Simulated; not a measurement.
**Molecular dynamics, with input and output: SnH4O2 (part 1 of 4)**

SnH4O2, computed with RKS PBE0/def2-SVP.

It belongs to a series of runs on one base structure; here: dynamics from the last frame of an earlier run.

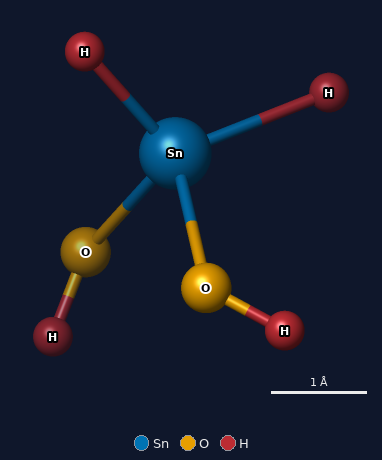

**Figure 1.** The starting structure (ball-and-stick view, seen at a tilt). Sticks mark near contacts. Bond lengths as drawn: H–O 0.94 to 0.96 Å, H–Sn 1.62 to 1.82 Å and O–Sn 1.98 to 2.00 Å.

Input
```yaml
crystal:
  periodic: [false, false, false]
  atoms:
    - { symbol: Sn, position_ang: [0.001932, -0.122307, -0.005965] }
    - { symbol: O, position_ang: [-0.221087, 0.528773, 1.849818] }
    - { symbol: H, position_ang: [-0.910132, 0.259008, 2.46076] }
    - { symbol: H, position_ang: [1.127128, -1.282799, -0.150048] }
    - { symbol: H, position_ang: [0.099199, 1.217194, -1.238294] }
    - { symbol: O, position_ang: [-1.725359, -1.082767, -0.278088] }
    - { symbol: H, position_ang: [-2.457392, -0.696064, -0.731408] }
basis:
  gaussian: { orbitals: def2-SVP }
hamiltonian:
  xc: pbe0
md:
  timestep: 0.5
  n_steps: 100
  ensemble: nvt_nose_hoover
  temperature: 300.0
  initial_velocities: maxwell_boltzmann
  seed: 948001
  nose_hoover: { tau: 100.0, chain_length: 5 }
  temperature_schedule:
    - { n_steps: 25, end_temperature: 300.0 }
    - { n_steps: 75, end_temperature: 10.0 }
```

Launch command:
```bash
dft run input.yaml --threads 1 --pin off --max-ram 2048MiB --backend cpu --events-out ev --progress --plain --runs-dir out
```

Output
```
Engine: dft, aarch64-unknown-linux-gnu
Functional definition: PBE0
  parameter a = 0.25
  parameter kappa = 0.804
  parameter beta = 0.06672455060314922
  exchange = (1 - a)*pbe_x(kappa = kappa, mu = beta*pi^2/3) + a*exact_x
  correlation = pbe_c(beta = beta)
866 factors; integrals over basis functions are off by at most 2.9e-4 eV
mean field evaluation 1: about -9973.9805 eV, gradient 7.0e1 eV
mean field evaluation 2: about -9949.5990 eV, gradient 1.3e2 eV
mean field evaluation 4: about -9982.6180 eV, gradient 5.3e0 eV
mean field evaluation 8: about -9982.7017 eV, gradient 3.3e-2 eV
mean field -9982.70168406 eV, -366.8575203711 hartree, gradient 2.6e-5 eV, S^2 0.000000; 0 other end points of the search recorded, 0 dependent functions left out
the calculation of the forces begins
reference -9982.70171238 eV, -366.8575214117 hartree; 21, 21 occupied and 53, 53 virtual orbitals, 866 factors
md step     0: t =     0.00 fs  T =   300.0 K (target 300.0 K)  F+E_penalty+E_count = -9982.70168406 eV  E_kin = 0.193890 eV  conserved = -9982.50779407 eV  (25 SCF iters)
these checks for a lower state are left out or cut short: starts, cluster_reference, orbital_swaps, neighbouring_geometries, increment
866 factors; integrals over basis functions are off by at most 2.9e-4 eV
mean field evaluation 16: about -9982.6504 eV, gradient 8.6e-1 eV
mean field -9982.68370732 eV, -366.8568597380 hartree, gradient 5.8e-6 eV, S^2 0.000000; 0 other end points of the search recorded, 0 dependent functions left out
the calculation of the forces begins
reference -9982.68373563 eV, -366.8568607782 hartree; 21, 21 occupied and 53, 53 virtual orbitals, 866 factors
md step     1: t =     0.50 fs  T =   272.4 K (target 300.0 K)  F+E_penalty+E_count = -9982.68370732 eV  E_kin = 0.176066 eV  conserved = -9982.50764113 eV  (31 SCF iters)
[... from here on the SCF iterations and repeated set-up lines of each step are left out, up to the last step ...]
md step     2: t =     1.00 fs  T =   260.9 K (target 300.0 K)  F+E_penalty+E_count = -9982.67623834 eV  E_kin = 0.168625 eV  conserved = -9982.50761472 eV  (31 SCF iters)
md step     3: t =     1.50 fs  T =   266.1 K (target 300.0 K)  F+E_penalty+E_count = -9982.67972198 eV  E_kin = 0.171995 eV  conserved = -9982.50772989 eV  (31 SCF iters)
md step     4: t =     2.00 fs  T =   285.4 K (target 300.0 K)  F+E_penalty+E_count = -9982.69240322 eV  E_kin = 0.184456 eV  conserved = -9982.50795257 eV  (31 SCF iters)
md step     5: t =     2.50 fs  T =   313.5 K (target 300.0 K)  F+E_penalty+E_count = -9982.71083044 eV  E_kin = 0.202625 eV  conserved = -9982.50821465 eV  (31 SCF iters)
md step     6: t =     3.00 fs  T =   344.2 K (target 300.0 K)  F+E_penalty+E_count = -9982.73091035 eV  E_kin = 0.222487 eV  conserved = -9982.50843612 eV  (31 SCF iters)
md step     7: t =     3.50 fs  T =   372.3 K (target 300.0 K)  F+E_penalty+E_count = -9982.74915443 eV  E_kin = 0.240612 eV  conserved = -9982.50855732 eV  (31 SCF iters)
md step     8: t =     4.00 fs  T =   394.6 K (target 300.0 K)  F+E_penalty+E_count = -9982.76360739 eV  E_kin = 0.255052 eV  conserved = -9982.50856921 eV  (30 SCF iters)
md step     9: t =     4.50 fs  T =   410.8 K (target 300.0 K)  F+E_penalty+E_count = -9982.77401092 eV  E_kin = 0.265506 eV  conserved = -9982.50851453 eV  (30 SCF iters)
md step    10: t =     5.00 fs  T =   422.0 K (target 300.0 K)  F+E_penalty+E_count = -9982.78117034 eV  E_kin = 0.272710 eV  conserved = -9982.50845932 eV  (30 SCF iters)
md step    11: t =     5.50 fs  T =   429.3 K (target 300.0 K)  F+E_penalty+E_count = -9982.78594517 eV  E_kin = 0.277473 eV  conserved = -9982.50845539 eV  (30 SCF iters)
md step    12: t =     6.00 fs  T =   433.1 K (target 300.0 K)  F+E_penalty+E_count = -9982.78844722 eV  E_kin = 0.279896 eV  conserved = -9982.50851263 eV  (30 SCF iters)
md step    13: t =     6.50 fs  T =   432.0 K (target 300.0 K)  F+E_penalty+E_count = -9982.78787689 eV  E_kin = 0.279218 eV  conserved = -9982.50859276 eV  (30 SCF iters)
md step    14: t =     7.00 fs  T =   424.5 K (target 300.0 K)  F+E_penalty+E_count = -9982.78310423 eV  E_kin = 0.274379 eV  conserved = -9982.50862491 eV  (31 SCF iters)
md step    15: t =     7.50 fs  T =   410.1 K (target 300.0 K)  F+E_penalty+E_count = -9982.77374409 eV  E_kin = 0.265063 eV  conserved = -9982.50854174 eV  (31 SCF iters)
md step    16: t =     8.00 fs  T =   390.9 K (target 300.0 K)  F+E_penalty+E_count = -9982.76116621 eV  E_kin = 0.252662 eV  conserved = -9982.50832272 eV  (27 SCF iters)
md step    17: t =     8.50 fs  T =   372.2 K (target 300.0 K)  F+E_penalty+E_count = -9982.74878342 eV  E_kin = 0.240539 eV  conserved = -9982.50801968 eV  (30 SCF iters)
md step    18: t =     9.00 fs  T =   360.9 K (target 300.0 K)  F+E_penalty+E_count = -9982.74124735 eV  E_kin = 0.233237 eV  conserved = -9982.50774107 eV  (30 SCF iters)
md step    19: t =     9.50 fs  T =   363.4 K (target 300.0 K)  F+E_penalty+E_count = -9982.74280190 eV  E_kin = 0.234886 eV  conserved = -9982.50760007 eV  (31 SCF iters)
md step    20: t =    10.00 fs  T =   383.0 K (target 300.0 K)  F+E_penalty+E_count = -9982.75557685 eV  E_kin = 0.247551 eV  conserved = -9982.50765923 eV  (30 SCF iters)
md step    21: t =    10.50 fs  T =   418.2 K (target 300.0 K)  F+E_penalty+E_count = -9982.77864473 eV  E_kin = 0.270313 eV  conserved = -9982.50790597 eV  (30 SCF iters)
md step    22: t =    11.00 fs  T =   463.4 K (target 300.0 K)  F+E_penalty+E_count = -9982.80823427 eV  E_kin = 0.299479 eV  conserved = -9982.50825990 eV  (30 SCF iters)
md step    23: t =    11.50 fs  T =   510.3 K (target 300.0 K)  F+E_penalty+E_count = -9982.83896975 eV  E_kin = 0.329779 eV  conserved = -9982.50860953 eV  (30 SCF iters)
md step    24: t =    12.00 fs  T =   550.9 K (target 300.0 K)  F+E_penalty+E_count = -9982.86557085 eV  E_kin = 0.356022 eV  conserved = -9982.50886212 eV  (30 SCF iters)
md step    25: t =    12.50 fs  T =   579.4 K (target 300.0 K)  F+E_penalty+E_count = -9982.88426465 eV  E_kin = 0.374472 eV  conserved = -9982.50897836 eV  (30 SCF iters)
md step    26: t =    13.00 fs  T =   593.3 K (target 298.1 K)  F+E_penalty+E_count = -9982.89337290 eV  E_kin = 0.383431 eV  conserved = -9982.50897715 eV  (30 SCF iters)
md step    27: t =    13.50 fs  T =   592.6 K (target 294.2 K)  F+E_penalty+E_count = -9982.89301505 eV  E_kin = 0.382969 eV  conserved = -9982.50891032 eV  (30 SCF iters)
md step    28: t =    14.00 fs  T =   578.9 K (target 290.3 K)  F+E_penalty+E_count = -9982.88430499 eV  E_kin = 0.374152 eV  conserved = -9982.50882929 eV  (30 SCF iters)
md step    29: t =    14.50 fs  T =   554.3 K (target 286.5 K)  F+E_penalty+E_count = -9982.86855172 eV  E_kin = 0.358266 eV  conserved = -9982.50876075 eV  (30 SCF iters)
md step    30: t =    15.00 fs  T =   520.5 K (target 282.6 K)  F+E_penalty+E_count = -9982.84684545 eV  E_kin = 0.336416 eV  conserved = -9982.50869831 eV  (30 SCF iters)
md step    31: t =    15.50 fs  T =   479.1 K (target 278.7 K)  F+E_penalty+E_count = -9982.82016241 eV  E_kin = 0.309614 eV  conserved = -9982.50861040 eV  (30 SCF iters)
md step    32: t =    16.00 fs  T =   432.1 K (target 274.9 K)  F+E_penalty+E_count = -9982.78985333 eV  E_kin = 0.279253 eV  conserved = -9982.50846443 eV  (29 SCF iters)
md step    33: t =    16.50 fs  T =   383.0 K (target 271.0 K)  F+E_penalty+E_count = -9982.75814004 eV  E_kin = 0.247561 eV  conserved = -9982.50825678 eV  (30 SCF iters)
md step    34: t =    17.00 fs  T =   336.7 K (target 267.1 K)  F+E_penalty+E_count = -9982.72816202 eV  E_kin = 0.217641 eV  conserved = -9982.50802970 eV  (26 SCF iters)
md step    35: t =    17.50 fs  T =   298.4 K (target 263.3 K)  F+E_penalty+E_count = -9982.70333107 eV  E_kin = 0.192833 eV  conserved = -9982.50785525 eV  (30 SCF iters)
md step    36: t =    18.00 fs  T =   271.8 K (target 259.4 K)  F+E_penalty+E_count = -9982.68624429 eV  E_kin = 0.175670 eV  conserved = -9982.50779303 eV  (30 SCF iters)
md step    37: t =    18.50 fs  T =   258.4 K (target 255.5 K)  F+E_penalty+E_count = -9982.67778925 eV  E_kin = 0.167024 eV  conserved = -9982.50785455 eV  (30 SCF iters)
md step    38: t =    19.00 fs  T =   256.7 K (target 251.7 K)  F+E_penalty+E_count = -9982.67695900 eV  E_kin = 0.165919 eV  conserved = -9982.50800402 eV  (30 SCF iters)
md step    39: t =    19.50 fs  T =   263.1 K (target 247.8 K)  F+E_penalty+E_count = -9982.68138805 eV  E_kin = 0.170042 eV  conserved = -9982.50818274 eV  (30 SCF iters)
md step    40: t =    20.00 fs  T =   273.3 K (target 243.9 K)  F+E_penalty+E_count = -9982.68825562 eV  E_kin = 0.176627 eV  conserved = -9982.50833338 eV  (30 SCF iters)
md step    41: t =    20.50 fs  T =   283.7 K (target 240.1 K)  F+E_penalty+E_count = -9982.69517559 eV  E_kin = 0.183324 eV  conserved = -9982.50841750 eV  (30 SCF iters)
md step    42: t =    21.00 fs  T =   292.1 K (target 236.2 K)  F+E_penalty+E_count = -9982.70079089 eV  E_kin = 0.188783 eV  conserved = -9982.50842860 eV  (30 SCF iters)
md step    43: t =    21.50 fs  T =   298.2 K (target 232.3 K)  F+E_penalty+E_count = -9982.70488061 eV  E_kin = 0.192758 eV  conserved = -9982.50839238 eV  (31 SCF iters)
md step    44: t =    22.00 fs  T =   302.8 K (target 228.5 K)  F+E_penalty+E_count = -9982.70796567 eV  E_kin = 0.195724 eV  conserved = -9982.50835432 eV  (31 SCF iters)
md step    45: t =    22.50 fs  T =   306.7 K (target 224.6 K)  F+E_penalty+E_count = -9982.71062139 eV  E_kin = 0.198217 eV  conserved = -9982.50835463 eV  (30 SCF iters)
md step    46: t =    23.00 fs  T =   309.8 K (target 220.7 K)  F+E_penalty+E_count = -9982.71286495 eV  E_kin = 0.200240 eV  conserved = -9982.50840693 eV  (30 SCF iters)
md step    47: t =    23.50 fs  T =   311.1 K (target 216.9 K)  F+E_penalty+E_count = -9982.71395196 eV  E_kin = 0.201072 eV  conserved = -9982.50848770 eV  (30 SCF iters)
md step    48: t =    24.00 fs  T =   308.9 K (target 213.0 K)  F+E_penalty+E_count = -9982.71274134 eV  E_kin = 0.199628 eV  conserved = -9982.50854253 eV  (30 SCF iters)
md step    49: t =    24.50 fs  T =   302.1 K (target 209.1 K)  F+E_penalty+E_count = -9982.70852291 eV  E_kin = 0.195261 eV  conserved = -9982.50851102 eV  (30 SCF iters)
md step    50: t =    25.00 fs  T =   291.9 K (target 205.3 K)  F+E_penalty+E_count = -9982.70191790 eV  E_kin = 0.188623 eV  conserved = -9982.50836367 eV  (31 SCF iters)
md step    51: t =    25.50 fs  T =   281.7 K (target 201.4 K)  F+E_penalty+E_count = -9982.69529371 eV  E_kin = 0.182054 eV  conserved = -9982.50813023 eV  (31 SCF iters)
md step    52: t =    26.00 fs  T =   277.1 K (target 197.5 K)  F+E_penalty+E_count = -9982.69228082 eV  E_kin = 0.179098 eV  conserved = -9982.50789563 eV  (26 SCF iters)
md step    53: t =    26.50 fs  T =   283.6 K (target 193.7 K)  F+E_penalty+E_count = -9982.69648830 eV  E_kin = 0.183266 eV  conserved = -9982.50775344 eV  (30 SCF iters)
md step    54: t =    27.00 fs  T =   304.3 K (target 189.8 K)  F+E_penalty+E_count = -9982.71008576 eV  E_kin = 0.196662 eV  conserved = -9982.50775807 eV  (30 SCF iters)
md step    55: t =    27.50 fs  T =   339.1 K (target 185.9 K)  F+E_penalty+E_count = -9982.73297597 eV  E_kin = 0.219181 eV  conserved = -9982.50790822 eV  (30 SCF iters)
md step    56: t =    28.00 fs  T =   384.5 K (target 182.1 K)  F+E_penalty+E_count = -9982.76281831 eV  E_kin = 0.248510 eV  conserved = -9982.50816214 eV  (30 SCF iters)
md step    57: t =    28.50 fs  T =   434.4 K (target 178.2 K)  F+E_penalty+E_count = -9982.79568676 eV  E_kin = 0.280773 eV  conserved = -9982.50845840 eV  (30 SCF iters)
md step    58: t =    29.00 fs  T =   482.0 K (target 174.3 K)  F+E_penalty+E_count = -9982.82704302 eV  E_kin = 0.311490 eV  conserved = -9982.50873003 eV  (30 SCF iters)
md step    59: t =    29.50 fs  T =   520.8 K (target 170.5 K)  F+E_penalty+E_count = -9982.85277387 eV  E_kin = 0.336596 eV  conserved = -9982.50892207 eV  (30 SCF iters)
md step    60: t =    30.00 fs  T =   546.6 K (target 166.6 K)  F+E_penalty+E_count = -9982.87001624 eV  E_kin = 0.353254 eV  conserved = -9982.50901004 eV  (30 SCF iters)
md step    61: t =    30.50 fs  T =   557.3 K (target 162.7 K)  F+E_penalty+E_count = -9982.87750275 eV  E_kin = 0.360189 eV  conserved = -9982.50900623 eV  (30 SCF iters)
md step    62: t =    31.00 fs  T =   553.1 K (target 158.9 K)  F+E_penalty+E_count = -9982.87535585 eV  E_kin = 0.357499 eV  conserved = -9982.50894562 eV  (30 SCF iters)
md step    63: t =    31.50 fs  T =   535.6 K (target 155.0 K)  F+E_penalty+E_count = -9982.86454486 eV  E_kin = 0.346135 eV  conserved = -9982.50886182 eV  (30 SCF iters)
md step    64: t =    32.00 fs  T =   506.6 K (target 151.1 K)  F+E_penalty+E_count = -9982.84636961 eV  E_kin = 0.327401 eV  conserved = -9982.50876830 eV  (30 SCF iters)
md step    65: t =    32.50 fs  T =   468.5 K (target 147.3 K)  F+E_penalty+E_count = -9982.82226312 eV  E_kin = 0.302761 eV  conserved = -9982.50865334 eV  (30 SCF iters)
md step    66: t =    33.00 fs  T =   424.0 K (target 143.4 K)  F+E_penalty+E_count = -9982.79397053 eV  E_kin = 0.273999 eV  conserved = -9982.50849623 eV  (29 SCF iters)
md step    67: t =    33.50 fs  T =   376.8 K (target 139.5 K)  F+E_penalty+E_count = -9982.76385664 eV  E_kin = 0.243497 eV  conserved = -9982.50829563 eV  (30 SCF iters)
md step    68: t =    34.00 fs  T =   331.5 K (target 135.7 K)  F+E_penalty+E_count = -9982.73491430 eV  E_kin = 0.214220 eV  conserved = -9982.50808889 eV  (30 SCF iters)
md step    69: t =    34.50 fs  T =   292.7 K (target 131.8 K)  F+E_penalty+E_count = -9982.71019769 eV  E_kin = 0.189161 eV  conserved = -9982.50793812 eV  (30 SCF iters)
md step    70: t =    35.00 fs  T =   263.8 K (target 127.9 K)  F+E_penalty+E_count = -9982.69190316 eV  E_kin = 0.170467 eV  conserved = -9982.50788652 eV  (27 SCF iters)
md step    71: t =    35.50 fs  T =   245.8 K (target 124.1 K)  F+E_penalty+E_count = -9982.68073580 eV  E_kin = 0.158835 eV  conserved = -9982.50792708 eV  (30 SCF iters)
md step    72: t =    36.00 fs  T =   237.6 K (target 120.2 K)  F+E_penalty+E_count = -9982.67599617 eV  E_kin = 0.153592 eV  conserved = -9982.50802035 eV  (30 SCF iters)
md step    73: t =    36.50 fs  T =   237.1 K (target 116.3 K)  F+E_penalty+E_count = -9982.67615182 eV  E_kin = 0.153224 eV  conserved = -9982.50813293 eV  (31 SCF iters)
md step    74: t =    37.00 fs  T =   241.2 K (target 112.5 K)  F+E_penalty+E_count = -9982.67936247 eV  E_kin = 0.155897 eV  conserved = -9982.50824694 eV  (31 SCF iters)
md step    75: t =    37.50 fs  T =   247.2 K (target 108.6 K)  F+E_penalty+E_count = -9982.68379560 eV  E_kin = 0.159790 eV  conserved = -9982.50834429 eV  (31 SCF iters)
md step    76: t =    38.00 fs  T =   252.8 K (target 104.7 K)  F+E_penalty+E_count = -9982.68792259 eV  E_kin = 0.163394 eV  conserved = -9982.50840288 eV  (30 SCF iters)
md step    77: t =    38.50 fs  T =   256.5 K (target 100.9 K)  F+E_penalty+E_count = -9982.69083320 eV  E_kin = 0.165806 eV  conserved = -9982.50841588 eV  (30 SCF iters)
md step    78: t =    39.00 fs  T =   258.1 K (target 97.0 K)  F+E_penalty+E_count = -9982.69231463 eV  E_kin = 0.166793 eV  conserved = -9982.50840533 eV  (30 SCF iters)
md step    79: t =    39.50 fs  T =   257.6 K (target 93.1 K)  F+E_penalty+E_count = -9982.69252036 eV  E_kin = 0.166474 eV  conserved = -9982.50840894 eV  (30 SCF iters)
md step    80: t =    40.00 fs  T =   255.0 K (target 89.3 K)  F+E_penalty+E_count = -9982.69141481 eV  E_kin = 0.164792 eV  conserved = -9982.50845177 eV  (30 SCF iters)
md step    81: t =    40.50 fs  T =   249.4 K (target 85.4 K)  F+E_penalty+E_count = -9982.68840983 eV  E_kin = 0.161173 eV  conserved = -9982.50852446 eV  (31 SCF iters)
md step    82: t =    41.00 fs  T =   239.3 K (target 81.5 K)  F+E_penalty+E_count = -9982.68252045 eV  E_kin = 0.154685 eV  conserved = -9982.50858225 eV  (31 SCF iters)
md step    83: t =    41.50 fs  T =   223.9 K (target 77.7 K)  F+E_penalty+E_count = -9982.67304405 eV  E_kin = 0.144693 eV  conserved = -9982.50856912 eV  (31 SCF iters)
md step    84: t =    42.00 fs  T =   203.7 K (target 73.8 K)  F+E_penalty+E_count = -9982.66039096 eV  E_kin = 0.131652 eV  conserved = -9982.50845537 eV  (31 SCF iters)
md step    85: t =    42.50 fs  T =   181.8 K (target 69.9 K)  F+E_penalty+E_count = -9982.64650725 eV  E_kin = 0.117497 eV  conserved = -9982.50826179 eV  (31 SCF iters)
md step    86: t =    43.00 fs  T =   163.0 K (target 66.1 K)  F+E_penalty+E_count = -9982.63453868 eV  E_kin = 0.105316 eV  conserved = -9982.50804871 eV  (31 SCF iters)
md step    87: t =    43.50 fs  T =   152.3 K (target 62.2 K)  F+E_penalty+E_count = -9982.62791145 eV  E_kin = 0.098462 eV  conserved = -9982.50787812 eV  (31 SCF iters)
md step    88: t =    44.00 fs  T =   154.2 K (target 58.3 K)  F+E_penalty+E_count = -9982.62938133 eV  E_kin = 0.099628 eV  conserved = -9982.50778647 eV  (26 SCF iters)
md step    89: t =    44.50 fs  T =   170.6 K (target 54.5 K)  F+E_penalty+E_count = -9982.64043454 eV  E_kin = 0.110246 eV  conserved = -9982.50779357 eV  (31 SCF iters)
md step    90: t =    45.00 fs  T =   201.4 K (target 50.6 K)  F+E_penalty+E_count = -9982.66098262 eV  E_kin = 0.130174 eV  conserved = -9982.50790819 eV  (30 SCF iters)
md step    91: t =    45.50 fs  T =   243.9 K (target 46.7 K)  F+E_penalty+E_count = -9982.68926607 eV  E_kin = 0.157621 eV  conserved = -9982.50811569 eV  (30 SCF iters)
md step    92: t =    46.00 fs  T =   293.1 K (target 42.9 K)  F+E_penalty+E_count = -9982.72212888 eV  E_kin = 0.189434 eV  conserved = -9982.50836673 eV  (30 SCF iters)
md step    93: t =    46.50 fs  T =   343.3 K (target 39.0 K)  F+E_penalty+E_count = -9982.75578434 eV  E_kin = 0.221848 eV  conserved = -9982.50859691 eV  (30 SCF iters)
md step    94: t =    47.00 fs  T =   389.0 K (target 35.1 K)  F+E_penalty+E_count = -9982.78677735 eV  E_kin = 0.251412 eV  conserved = -9982.50876292 eV  (30 SCF iters)
md step    95: t =    47.50 fs  T =   426.5 K (target 31.3 K)  F+E_penalty+E_count = -9982.81263277 eV  E_kin = 0.275622 eV  conserved = -9982.50885833 eV  (30 SCF iters)
md step    96: t =    48.00 fs  T =   453.4 K (target 27.4 K)  F+E_penalty+E_count = -9982.83194879 eV  E_kin = 0.293027 eV  conserved = -9982.50890259 eV  (30 SCF iters)
md step    97: t =    48.50 fs  T =   468.8 K (target 23.5 K)  F+E_penalty+E_count = -9982.84410810 eV  E_kin = 0.302965 eV  conserved = -9982.50891511 eV  (30 SCF iters)
md step    98: t =    49.00 fs  T =   472.4 K (target 19.7 K)  F+E_penalty+E_count = -9982.84898618 eV  E_kin = 0.305289 eV  conserved = -9982.50889766 eV  (30 SCF iters)
md step    99: t =    49.50 fs  T =   464.7 K (target 15.8 K)  F+E_penalty+E_count = -9982.84692576 eV  E_kin = 0.300340 eV  conserved = -9982.50883414 eV  (30 SCF iters)
these checks for a lower state are left out or cut short: starts, cluster_reference, orbital_swaps, neighbouring_geometries, increment
866 factors; integrals over basis functions are off by at most 3.2e-4 eV
mean field -9982.83897152 eV, -366.8625655920 hartree, gradient 5.7e-6 eV, S^2 0.000000; 0 other end points of the search recorded, 0 dependent functions left out
the calculation of the forces begins
reference -9982.83899933 eV, -366.8625666142 hartree; 21, 21 occupied and 53, 53 virtual orbitals, 866 factors
866 factors; integrals over basis functions are off by at most 3.2e-4 eV
mean field evaluation 800: about -9974.2642 eV, gradient 6.9e1 eV
mean field -9982.83897152 eV, -366.8625655920 hartree, gradient 5.7e-6 eV, S^2 0.000000; 1 other end points of the search recorded, 0 dependent functions left out
the calculation of the forces begins
reference -9982.83899933 eV, -366.8625666142 hartree; 21, 21 occupied and 53, 53 virtual orbitals, 866 factors
md step   100: t =    50.00 fs  T =   447.4 K (target 11.9 K)  F+E_penalty+E_count = -9982.83897152 eV  E_kin = 0.289152 eV  conserved = -9982.50870954 eV  (27 SCF iters)
```

Run time: the PBE0/def2-SVP dynamics run behind this (7 atoms in its input) took 5.1 min of wall time on one thread of Arm Neoverse V1, with a peak memory of 0.14 GiB. The host was shared, so the time is rough. The program was a development build.
